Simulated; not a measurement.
# NaRh2: one candidate structure, part 3 of 4

Where does NaRh2 go from the start given, TbCd2 type (P6/mmm, No. 191)?

DFT PBE, scalar-relativistic, plane waves, PAW. Earlier steps stand in the parts before.

### Step 4. Full relaxation

Contents of input.yaml:

```yaml
crystal:
  lattice:
    - [4.5243970734, 0.0, 0.0]
    - [-2.2621985367, 3.9182428024, 0.0]
    - [0.0, 0.0, 2.7043348112]
  atoms:
    - { symbol: Na, position: [0.0, 0.0, 0.0] }
    - { symbol: Rh, position: [0.3333333333, 0.6666666667, 0.5] }
    - { symbol: Rh, position: [0.6666666667, 0.3333333333, 0.5] }
basis:
  ecutwfc: 420
kpoints:
  mp_grid: { grid: [12, 12, 18] }
hamiltonian:
  xc: pbe
scf:
  occupations: { method: gaussian, width: 0.1 }
output:
  forces: true
  stress: true
  eigenvalues: true
  write_density: true
  write_potential: true
  elf: true
  volumetric_format: npy
relax:
  adjacent_minimum: "off"
  f_tol: 0.01
  max_steps: 80
  cell: { stress_tol: 0.05 }
```

Run with:

```bash
$ dft run input.yaml --threads 1 --pin off --max-ram 2560MiB --backend cpu --events-out ev --progress --plain --runs-dir out
```

What it wrote:

```text
Warning: RAYON_NUM_THREADS=1 ignored (pool sized by the plan → 1); use --threads N
Engine: dft, x86_64-unknown-linux-gnu
Pseudopotentials: kind: paw
Pseudopotential: Na, paw, valence charge 9, recommended cutoff 420 eV (normal), Na.paw
Pseudopotential: Rh, paw, valence charge 17, recommended cutoff 420 eV (normal), Rh.paw
Functional definition: PBE
  parameter kappa = 0.804
  parameter beta = 0.06672455060314922
  exchange = pbe_x(kappa = kappa, mu = beta*pi^2/3)
  correlation = pbe_c(beta = beta)
Crystal: 3 atoms, lattice volume = 47.942 Å³
Basis set: ecut = 420 eV, 939 PW (Γ), exchange–correlation on 64×64×40 points (8 copies of the dense FFT grid, shifted against one another)
Bands: 26, of which v1, the nominal top of the filled ones, is band 22 counted from 1 (21 counted from 0)
Symmetry: 24 space group operations
Space group: P6/mmm (ITA 191), of the structure as read, at distance tolerance 3.6e-5 Å
k-points: 190 of 2592
Non-local potential: Na, projectors of the file, l = 0: 3, l = 1: 2, l = 2: 1
Non-local potential: Rh, projectors of the file, l = 0: 3, l = 1: 2, l = 2: 2, l = 3: 1
PAW form: soft (Blöchl's): semilocal exchange-correlation on the pseudo side does not see the compensation charge
PAW one-centre angular grid: Na, 110 points (default); XC on 64 Gauss nodes
PAW one-centre angular grid: Rh, 590 points (default); XC on 64 Gauss nodes
Initial density: superposition of atomic densities (neutral atoms: chi_scale 0, normalization atom), corrected by the library's trained network
Initial wavefunctions: pseudopotential atomic-orbital guess
Functional: x = pbe(κ = 0.804, μ = 0.2195149727645171), c = pbe(β = 0.06672455060314922)
SCF iter   1: F=—  HF=-14290.950218 eV  |F-HF|=—  |Δ(HF+E_count)|=         —  Δρ=1.63e-2  dr2=4.51e-2  ethr=1.77e-3  ⟨swp⟩=5.1  Hψ=17491  notcnv=0
preconditioner: auto → none  [metal: Δε(μ)=0.005 eV  Ē_g=10.770 eV  σ=0.100 eV  W_gap=0.03  n_scr=8 (ndim 8)  ℏωp=26.8 eV  f_vac=0.000  D(μ)=4.94/eV (n_scr^D=68)  sad-step TF]
SCF iter   2: F=—  HF=-14290.942198 eV  |F-HF|=—  |Δ(HF+E_count)|=   8.02e-3  Δρ=6.23e-3  dr2=9.85e-3  ethr=1.05e-4  ⟨swp⟩=1.0  Hψ=6463  notcnv=0  defer=2
SCF iter   3: F=—  HF=-14290.939499 eV  |F-HF|=—  |Δ(HF+E_count)|=   2.70e-3  Δρ=1.66e-3  dr2=3.41e-4  ethr=2.29e-5  ⟨swp⟩=2.4  Hψ=7507  notcnv=0  defer=2
SCF iter   4: F=—  HF=-14290.939505 eV  |F-HF|=—  |Δ(HF+E_count)|=   5.59e-6  Δρ=1.85e-4  dr2=6.13e-6  ethr=7.93e-7  ⟨swp⟩=2.0  Hψ=8581  notcnv=0  defer=2
SCF iter   5: F=—  HF=-14290.939487 eV  |F-HF|=—  |Δ(HF+E_count)|=   1.86e-5  Δρ=6.77e-5  dr2=1.45e-6  ethr=1.43e-8  ⟨swp⟩=2.0  Hψ=8543  notcnv=0  defer=2
SCF iter   6: F=-14290.939486 eV  HF=-14290.939486 eV  |F-HF|=7.28e-9  |Δ(HF+E_count)|=   2.69e-7  Δρ=1.52e-5  dr2=3.70e-8  ethr=2.33e-10  ⟨swp⟩=7.0  Hψ=31997  notcnv=0
the search or the solves at the SCF's close seem to have found levels that the self-consistency loop had missed (the run counts 1). By its estimate they hold under 1e-12 electrons; where the run keeps them, the occupations were computed again with them
SCF 1 converged in 6 iterations: F = -14290.939486 eV  dr2 = 3.70e-8
relax step   1: F+E_penalty+E_count = -14290.93948623 eV  Δ(F+E_penalty+E_count) = +0.000e0 eV  max|allowed force component| = 1.850e-17 eV/Å  Δτ_max = 0.0000 Å  P = +0.077 GPa  Ω = 47.942 Å³  (6 SCF iters, dr2 threshold 1.00e-7 eV, accepted)
Crystal: 3 atoms, lattice volume = 47.992 Å³
Initial density: handed on by an earlier stage of this run
Initial wavefunctions: those handed on with the density
iter 1 solved again at ethr=1.37e-6 eV; its pass at ethr=3.10e-3 eV (dr2=5.91e-4 eV) is discarded
SCF iter   1: F=—  HF=-14290.945259 eV  |F-HF|=—  |Δ(HF+E_count)|=         —  Δρ=2.32e-3  dr2=6.09e-4  ethr=1.37e-6  ⟨swp⟩=2.1  Hψ=26800  notcnv=0
preconditioner: auto → none  [metal: Δε(μ)=0.002 eV  Ē_g=10.743 eV  σ=0.100 eV  W_gap=0.01  n_scr=8 (ndim 8)  ℏωp=26.8 eV  f_vac=0.000  D(μ)=5.04/eV (n_scr^D=68)]
SCF iter   2: F=—  HF=-14290.945157 eV  |F-HF|=—  |Δ(HF+E_count)|=   1.01e-4  Δρ=5.31e-4  dr2=4.17e-5  ethr=1.37e-6  ⟨swp⟩=1.1  Hψ=5264  notcnv=0
SCF iter   3: F=—  HF=-14290.945137 eV  |F-HF|=—  |Δ(HF+E_count)|=   2.03e-5  Δρ=1.99e-4  dr2=4.86e-6  ethr=9.69e-8  ⟨swp⟩=1.0  Hψ=4945  notcnv=0
iter 4 did not close the SCF: its close was put off for the readings that it lacked (scf_convergence_deferred on its scf_iter line)
SCF iter   4: F=-14290.945138 eV  HF=-14290.945138 eV  |F-HF|=2.54e-8  |Δ(HF+E_count)|=   1.27e-6  Δρ=1.79e-5  dr2=3.99e-8  ethr=1.13e-8  ⟨swp⟩=2.1  Hψ=7954  notcnv=0
iter 5 did not close the SCF: its close was put off for the readings that it lacked (scf_convergence_deferred on its scf_iter line)
SCF iter   5: F=-14290.945138 eV  HF=-14290.945138 eV  |F-HF|=1.78e-9  |Δ(HF+E_count)|=   2.98e-8  Δρ=3.04e-6  dr2=2.60e-9  ethr=9.28e-11  ⟨swp⟩=2.2  Hψ=8148  notcnv=0
SCF iter   6: F=-14290.945138 eV  HF=-14290.945138 eV  |F-HF|=3.82e-11  |Δ(HF+E_count)|=  4.27e-10  Δρ=5.51e-7  dr2=6.66e-11  ethr=6.06e-12  ⟨swp⟩=4.1  Hψ=26776  notcnv=0
the search or the solves at the SCF's close seem to have found levels that the self-consistency loop had missed (the run counts 1). By its estimate they hold under 1e-12 electrons; where the run keeps them, the occupations were computed again with them
SCF 2 converged in 6 iterations: F = -14290.945138 eV  dr2 = 6.66e-11
relax step   2: F+E_penalty+E_count = -14290.94513822 eV  Δ(F+E_penalty+E_count) = -5.652e-3 eV  max|allowed force component| = 7.710e-17 eV/Å  Δτ_max = 0.0000 Å  P = -0.144 GPa  Ω = 47.992 Å³  energy of the carried Pulay correction = -3.110e-5 eV  (6 SCF iters, dr2 threshold 3.00e-7 eV, accepted)
Crystal: 3 atoms, lattice volume = 47.780 Å³
iter 1 solved again at ethr=1.32e-6 eV; its pass at ethr=3.10e-3 eV (dr2=5.68e-4 eV) is discarded
SCF iter   1: F=—  HF=-14290.946182 eV  |F-HF|=—  |Δ(HF+E_count)|=         —  Δρ=1.77e-3  dr2=4.41e-4  ethr=1.32e-6  ⟨swp⟩=2.1  Hψ=25915  notcnv=0
preconditioner: auto → none  [metal: Δε(μ)=0.005 eV  Ē_g=10.776 eV  σ=0.100 eV  W_gap=0.03  n_scr=8 (ndim 8)  ℏωp=26.9 eV  f_vac=0.000  D(μ)=5.03/eV (n_scr^D=68)]
SCF iter   2: F=—  HF=-14290.946103 eV  |F-HF|=—  |Δ(HF+E_count)|=   7.91e-5  Δρ=3.78e-4  dr2=2.34e-5  ethr=1.03e-6  ⟨swp⟩=2.0  Hψ=8549  notcnv=0
SCF iter   3: F=—  HF=-14290.946071 eV  |F-HF|=—  |Δ(HF+E_count)|=   3.13e-5  Δρ=1.48e-4  dr2=3.01e-6  ethr=5.44e-8  ⟨swp⟩=1.0  Hψ=4945  notcnv=0
iter 4 did not close the SCF: its close was put off for the readings that it lacked (scf_convergence_deferred on its scf_iter line)
SCF iter   4: F=-14290.946072 eV  HF=-14290.946072 eV  |F-HF|=1.27e-8  |Δ(HF+E_count)|=   6.04e-7  Δρ=1.28e-5  dr2=2.11e-8  ethr=6.99e-9  ⟨swp⟩=2.5  Hψ=8586  notcnv=0
iter 5 did not close the SCF: its close was put off for the readings that it lacked (scf_convergence_deferred on its scf_iter line)
SCF iter   5: F=-14290.946072 eV  HF=-14290.946072 eV  |F-HF|=5.02e-10  |Δ(HF+E_count)|=   1.54e-8  Δρ=3.38e-6  dr2=2.51e-9  ethr=4.91e-11  ⟨swp⟩=2.2  Hψ=7399  notcnv=0
SCF iter   6: F=-14290.946072 eV  HF=-14290.946072 eV  |F-HF|=9.09e-12  |Δ(HF+E_count)|=   1.35e-9  Δρ=2.92e-7  dr2=2.82e-11  ethr=5.83e-12  ⟨swp⟩=4.2  Hψ=25089  notcnv=0
SCF 3 converged in 6 iterations: F = -14290.946072 eV  dr2 = 2.82e-11
relax step   3: F+E_penalty+E_count = -14290.94607207 eV  Δ(F+E_penalty+E_count) = -9.338e-4 eV  max|allowed force component| = 8.018e-17 eV/Å  Δτ_max = 0.0000 Å  P = +0.337 GPa  Ω = 47.780 Å³  energy of the carried Pulay correction = +3.838e-5 eV  (6 SCF iters, dr2 threshold 3.00e-7 eV, accepted)
Crystal: 3 atoms, lattice volume = 47.971 Å³
iter 1 solved again at ethr=2.74e-7 eV; its pass at ethr=3.10e-3 eV (dr2=1.18e-4 eV) is discarded
SCF iter   1: F=—  HF=-14290.946197 eV  |F-HF|=—  |Δ(HF+E_count)|=         —  Δρ=4.64e-4  dr2=1.38e-4  ethr=2.74e-7  ⟨swp⟩=2.0  Hψ=22583  notcnv=0
preconditioner: auto → none  [metal: Δε(μ)=0.003 eV  Ē_g=10.753 eV  σ=0.100 eV  W_gap=0.02  n_scr=8 (ndim 8)  ℏωp=26.8 eV  f_vac=0.000  D(μ)=5.08/eV (n_scr^D=68)]
SCF iter   2: F=—  HF=-14290.946144 eV  |F-HF|=—  |Δ(HF+E_count)|=   5.35e-5  Δρ=1.23e-4  dr2=8.12e-6  ethr=2.74e-7  ⟨swp⟩=2.0  Hψ=6524  notcnv=0
SCF iter   3: F=—  HF=-14290.946142 eV  |F-HF|=—  |Δ(HF+E_count)|=   2.16e-6  Δρ=3.83e-5  dr2=7.89e-7  ethr=1.89e-8  ⟨swp⟩=2.2  Hψ=6009  notcnv=0
iter 4 did not close the SCF: its close was put off for the readings that it lacked (scf_convergence_deferred on its scf_iter line)
SCF iter   4: F=-14290.946142 eV  HF=-14290.946142 eV  |F-HF|=4.18e-11  |Δ(HF+E_count)|=   1.70e-7  Δρ=6.19e-6  dr2=8.06e-9  ethr=1.84e-9  ⟨swp⟩=2.0  Hψ=6556  notcnv=0
iter 5 did not close the SCF: its close was put off for the readings that it lacked (scf_convergence_deferred on its scf_iter line)
SCF iter   5: F=-14290.946142 eV  HF=-14290.946142 eV  |F-HF|=3.67e-10  |Δ(HF+E_count)|=   1.58e-9  Δρ=1.67e-6  dr2=6.19e-10  ethr=1.88e-11  ⟨swp⟩=2.0  Hψ=9052  notcnv=0
SCF iter   6: F=-14290.946142 eV  HF=-14290.946142 eV  |F-HF|=1.27e-11  |Δ(HF+E_count)|=  1.42e-10  Δρ=4.52e-7  dr2=3.80e-11  ethr=1.44e-12  ⟨swp⟩=3.9  Hψ=24994  notcnv=0
SCF 4 converged in 6 iterations: F = -14290.946142 eV  dr2 = 3.80e-11
relax step   4: F+E_penalty+E_count = -14290.94614165 eV  Δ(F+E_penalty+E_count) = -6.958e-5 eV  max|allowed force component| = 3.701e-17 eV/Å  Δτ_max = 0.0000 Å  P = -0.120 GPa  Ω = 47.971 Å³  energy of the carried Pulay correction = -3.130e-5 eV  (6 SCF iters, dr2 threshold 3.00e-7 eV, accepted)
Crystal: 3 atoms, lattice volume = 47.921 Å³
iter 1 solved again at ethr=2.37e-8 eV; its pass at ethr=3.10e-3 eV (dr2=1.02e-5 eV) is discarded
SCF iter   1: F=—  HF=-14290.946210 eV  |F-HF|=—  |Δ(HF+E_count)|=         —  Δρ=1.41e-4  dr2=1.06e-5  ethr=2.37e-8  ⟨swp⟩=2.1  Hψ=22580  notcnv=0
preconditioner: auto → none  [metal: Δε(μ)=0.003 eV  Ē_g=10.761 eV  σ=0.100 eV  W_gap=0.02  n_scr=8 (ndim 8)  ℏωp=26.8 eV  f_vac=0.000  D(μ)=5.07/eV (n_scr^D=68)]
SCF iter   2: F=—  HF=-14290.946182 eV  |F-HF|=—  |Δ(HF+E_count)|=   2.72e-5  Δρ=3.94e-5  dr2=7.15e-7  ethr=2.37e-8  ⟨swp⟩=2.1  Hψ=6462  notcnv=0
SCF iter   3: F=—  HF=-14290.946182 eV  |F-HF|=—  |Δ(HF+E_count)|=   2.00e-7  Δρ=1.27e-5  dr2=7.43e-8  ethr=1.66e-9  ⟨swp⟩=2.5  Hψ=7511  notcnv=0
iter 4 did not close the SCF: its close was put off for the readings that it lacked (scf_convergence_deferred on its scf_iter line)
SCF iter   4: F=-14290.946182 eV  HF=-14290.946182 eV  |F-HF|=8.91e-11  |Δ(HF+E_count)|=   1.48e-8  Δρ=2.50e-6  dr2=9.87e-10  ethr=1.73e-10  ⟨swp⟩=2.0  Hψ=6621  notcnv=0
iter 5 did not close the SCF: its close was put off for the readings that it lacked (scf_convergence_deferred on its scf_iter line)
SCF iter   5: F=-14290.946182 eV  HF=-14290.946182 eV  |F-HF|=3.27e-11  |Δ(HF+E_count)|=  4.91e-11  Δρ=6.56e-7  dr2=7.50e-11  ethr=2.30e-12  ⟨swp⟩=2.2  Hψ=8629  notcnv=0
SCF iter   6: F=-14290.946182 eV  HF=-14290.946182 eV  |F-HF|=3.64e-12  |Δ(HF+E_count)|=  7.28e-12  Δρ=1.49e-7  dr2=3.69e-12  ethr=1.00e-12  ⟨swp⟩=4.0  Hψ=20621  notcnv=0
SCF 5 converged in 6 iterations: F = -14290.946182 eV  dr2 = 3.69e-12
relax step   5: F+E_penalty+E_count = -14290.94618220 eV  Δ(F+E_penalty+E_count) = -4.054e-5 eV  max|allowed force component| = 1.850e-17 eV/Å  Δτ_max = 0.0000 Å  P = +0.000 GPa  Ω = 47.921 Å³  energy of the carried Pulay correction = -1.252e-5 eV  (6 SCF iters, accepted)
Basis set: ecut = 420 eV, 939 PW (Γ), exchange–correlation on 64×64×36 points (8 copies of the dense FFT grid, shifted against one another)
Initial wavefunctions: pseudopotential atomic-orbital guess (no wavefunctions were taken with the density)
iter 1 solved again at ethr=4.15e-8 eV; its pass at ethr=3.10e-3 eV (dr2=1.78e-5 eV) is discarded
SCF iter   1: F=—  HF=-14290.946036 eV  |F-HF|=—  |Δ(HF+E_count)|=         —  Δρ=2.55e-4  dr2=7.70e-7  ethr=4.15e-8  ⟨swp⟩=3.0  Hψ=30449  notcnv=0
preconditioner: auto → none  [metal: Δε(μ)=0.003 eV  Ē_g=10.760 eV  σ=0.100 eV  W_gap=0.02  n_scr=8 (ndim 8)  ℏωp=26.8 eV  f_vac=0.000  D(μ)=5.07/eV (n_scr^D=68)]
SCF iter   2: F=—  HF=-14290.946136 eV  |F-HF|=—  |Δ(HF+E_count)|=   1.00e-4  Δρ=1.27e-4  dr2=1.72e-7  ethr=1.79e-9  ⟨swp⟩=2.0  Hψ=6920  notcnv=0
SCF iter   3: F=—  HF=-14290.946179 eV  |F-HF|=—  |Δ(HF+E_count)|=   4.36e-5  Δρ=1.79e-5  dr2=8.22e-9  ethr=4.01e-10  ⟨swp⟩=2.0  Hψ=6728  notcnv=0
SCF iter   4: F=—  HF=-14290.946180 eV  |F-HF|=—  |Δ(HF+E_count)|=   8.10e-7  Δρ=1.26e-6  dr2=3.27e-10  ethr=1.91e-11  ⟨swp⟩=2.2  Hψ=8319  notcnv=0
iter 5 did not close the SCF: its close was put off for the readings that it lacked (scf_convergence_deferred on its scf_iter line)
SCF iter   5: F=-14290.946180 eV  HF=-14290.946180 eV  |F-HF|=1.46e-11  |Δ(HF+E_count)|=  8.04e-10  Δρ=2.25e-7  dr2=2.10e-11  ethr=1.00e-12  ⟨swp⟩=2.1  Hψ=7516  notcnv=0
SCF iter   6: F=-14290.946180 eV  HF=-14290.946180 eV  |F-HF|=3.64e-12  |Δ(HF+E_count)|=  1.82e-11  Δρ=6.37e-8  dr2=8.25e-13  ethr=1.00e-12  ⟨swp⟩=4.0  Hψ=20596  notcnv=0
SCF 6 converged in 6 iterations: F = -14290.946180 eV  dr2 = 8.25e-13
relax step   6: F+E_penalty+E_count = -14290.94618027 eV  Δ(F+E_penalty+E_count) = +1.922e-6 eV  max|allowed force component| = 3.701e-17 eV/Å  Δτ_max = 0.0000 Å  P = +0.000 GPa  Ω = 47.921 Å³  stress off target by 8.27e-3 GPa  SCF on the basis re-selected at this cell (its energy is not comparable with the rows above)  (6 SCF iters)
basis re-selected at this cell: Δ(F+E_penalty+E_count) = +1.922e-6 eV, ΔP = +0.000 GPa vs the last step (what re-selecting the basis moved, of the pressure what is left beyond the Pulay correction that the steps carried, after the strain that the cell walked since its last selection, with what the two solves' SCF thresholds leave and, on support functions, any second-order correction that the steps lacked; it is no measure of the basis error at this ecutwfc). The dense FFT grid was sized anew with the basis: this SCF ran on 32×32×18 points, the steps before it on 32×32×20, so part of this shift can come from that change (see relax.cell in the input reference). This SCF's stress stands 8.27e-3 GPa from its target on what of the cell is left free (relax.cell.stress_tol is 5.00e-2 GPa) and its largest allowed force component is 3.70e-17 eV/Å (relax.f_tol is 1.00e-2 eV/Å): within both
SCF converged after 6 iterations
Free energy (F): -14290.946180 eV
Harris-Foulkes:  -14290.946180 eV  (|F-HF|=3.64e-12)
Internal energy: -14290.920848 eV  (E = F + TS)
E sigma→0 (E₀):  -14290.933514 eV
Entropy (-TS):   -0.025332 eV (-8.444 meV/atom)
Fermi energy:    14.067344 eV
--- Per-component energies (eV) ---
  E_band       = -540.346676
  E_kinetic    = 1267.696352
  E_local      = -5030.035695  (includes V_loc(G=0)·N_el)
  E_nonlocal   = 830.474842
  E_hartree    = 1790.697600
  E_xc         = -481.089195
  E_vxc        = -604.803781  (∫ρ·V_xc dr)
  E_paw        = -7439.014825  (= ΣΔE_a)
  E_vpaw       = -585.075275  (= ΣTr[D̂ρ^β])
  E_aug_tail   = 0.001666  (compensation charges beyond the density's cutoff)
  E_ewald      = -5229.651593
  E_smearing   = -0.025332  (= −TS)
  E_closure    = 0.000000  (closes the sum)
  Σ components = -14290.946180   (vs F -14290.946180, Δ=0.00e0)
--- Forces (eV/Å), atoms counted from 1 ---
  atom   1  Na     0.00000000     0.00000000     0.00000000
  atom   2  Rh     0.00000000    -0.00000000     0.00000000
  atom   3  Rh     0.00000000     0.00000000     0.00000000
  max |Σ_I F_I| component: 1.05e-30 eV/Å
--- Stress (GPa, compression-positive) ---
       -0.003939       0.000000       0.000000
        0.000000      -0.003939       0.000000
        0.000000       0.000000       0.008269
  P = ⅓ Tr σ = 0.0001 GPa (0.001 kbar)
--- Band table (eV; the first three rows and the last of 190) ---
  k-point 0: bands = ["-63.9632", "-63.8888", "-37.0858", "-31.9915", "-31.9915", "-31.6689", "-31.6689", "-31.6361", "-31.5741", "-9.0110", "-9.0110", "-8.8794", "8.2340", "10.0580", "10.9219", "11.6650", "11.6650", "11.7626", "11.7626", "13.3315", "13.3315", "14.4097", "14.4097", "18.7866", "18.7866", "21.9361"]
  k-point 1: bands = ["-63.9619", "-63.8875", "-37.0844", "-31.9901", "-31.9901", "-31.6677", "-31.6677", "-31.6495", "-31.5868", "-9.0092", "-9.0092", "-8.8923", "8.3178", "10.1229", "11.0337", "11.6794", "11.6794", "11.7585", "11.7585", "13.2177", "13.2177", "14.3436", "14.3436", "18.9602", "18.9602", "21.9853"]
  k-point 2: bands = ["-63.9581", "-63.8839", "-37.0805", "-31.9860", "-31.9860", "-31.6879", "-31.6643", "-31.6643", "-31.6233", "-9.0040", "-9.0040", "-8.9292", "8.5584", "10.3207", "11.3632", "11.7216", "11.7216", "11.7355", "11.7355", "12.9350", "12.9350", "14.1587", "14.1587", "19.4332", "19.4332", "22.1228"]
  k-point 189: bands = ["-63.8834", "-63.8834", "-37.0407", "-32.0288", "-32.0288", "-31.9797", "-31.7878", "-31.7878", "-31.5935", "-9.2924", "-8.9530", "-8.9530", "9.7974", "10.8605", "10.9968", "10.9968", "11.7737", "11.7737", "12.9645", "14.2858", "14.2858", "14.9193", "17.8676", "18.5736", "18.5736", "19.6698"]
--- Relaxed structure (5 steps of the walk, 5 accepted, 1 SCFs on fresh bases) ---
  F+E_penalty+E_count = -14290.94618027 eV   max|allowed force component| = 3.701e-17 eV/Å   (the final SCF, on the basis selected at the relaxed cell)
  cell:  # Å, volume = 47.9207 Å³
    - [4.55925280983396, 0.0, 0.0]
    - [-2.27962640491698, 3.948428755591791, 0.0]
    - [0.0, 0.0, 2.661983687699154]
  atoms:
    - { symbol: Na, position: [3.579340121084711e-35, 1.2834368186546783e-34, 0.0] }
    - { symbol: Rh, position: [0.3333333333333333, 0.6666666666666666, 0.5] }
    - { symbol: Rh, position: [0.6666666666666666, 0.3333333333333333, 0.5] }
```

Wall time 36 s (1 thread of Intel Xeon 6975P-C (Granite Rapids), shared host); peak memory 0.51 GiB.

Relaxation path:

| step | energy from step 1 (eV/cell) | largest force component (eV/Å) | pressure (GPa) | volume (Å³) |
| --- | --- | --- | --- | --- |
| 1 | 0.0000 | 0.0000 | 0.08 | 47.94 |
| 2 | -0.0057 | 0.0000 | -0.14 | 47.99 |
| 3 | -0.0066 | 0.0000 | 0.34 | 47.78 |
| 4 | -0.0067 | 0.0000 | -0.12 | 47.97 |
| 5 | -0.0067 | 0.0000 | 0.00 | 47.92 |
| 6 | -0.0067 | 0.0000 | 0.00 | 47.92 |

Step 1 is the start. Step 6 repeats the geometry before it on a plane-wave basis chosen anew for that cell, so its energy need not be comparable with the rows above.

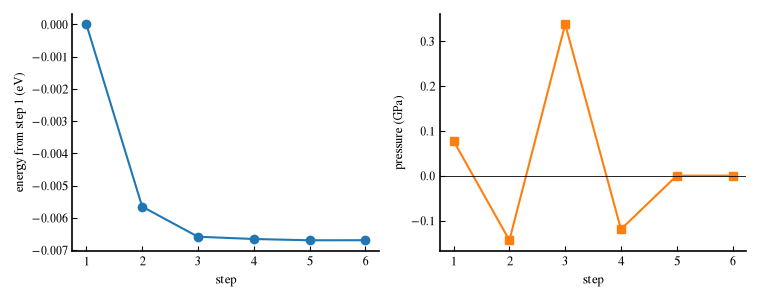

Energy and pressure along the relaxation.

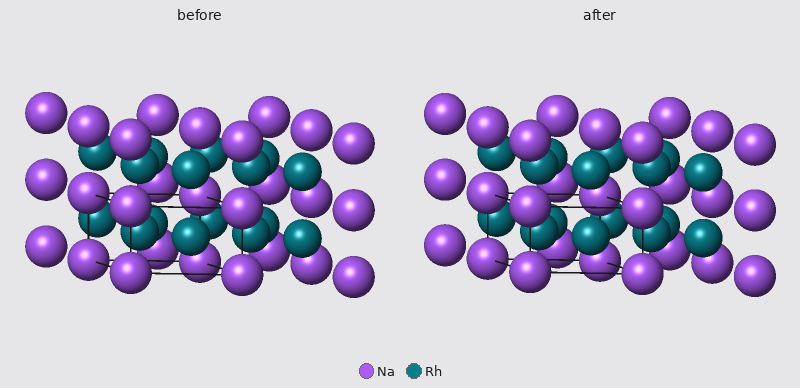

Before and after, at one scale. The change is too small to see at this scale.

|  | before | after | change |
| --- | --- | --- | --- |
| a (Å) | 4.524 | 4.559 | +0.8 % |
| b (Å) | 4.524 | 4.559 | +0.8 % |
| c (Å) | 2.704 | 2.662 | -1.6 % |
| volume (Å³/atom) | 15.98 | 15.97 | 0.0 % |
| shortest distance (Å) | 2.612 | 2.632 | +0.8 % |
| space group (0.01 Å) | P6/mmm | P6/mmm | same |

Forces and stress were held to the start's 24 operations: a distortion of lower symmetry was not tested.

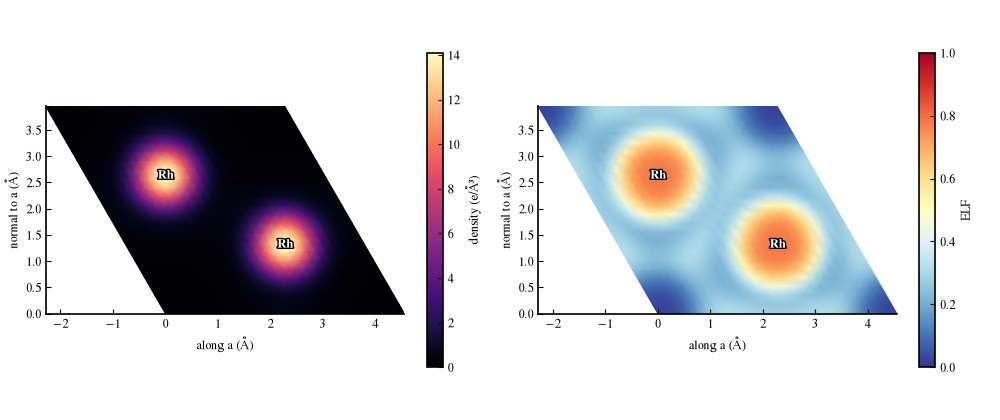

Density (left) and ELF (right) in a lattice plane of the grid's cell (edges 4.56 and 4.56 Å, at 0.500 of the third edge), which holds Rh. Only atoms in the plane are labelled. Both are smooth fields of the valence electrons: close to the nuclei they are not physical.

(Continued in part 4 of 4.)
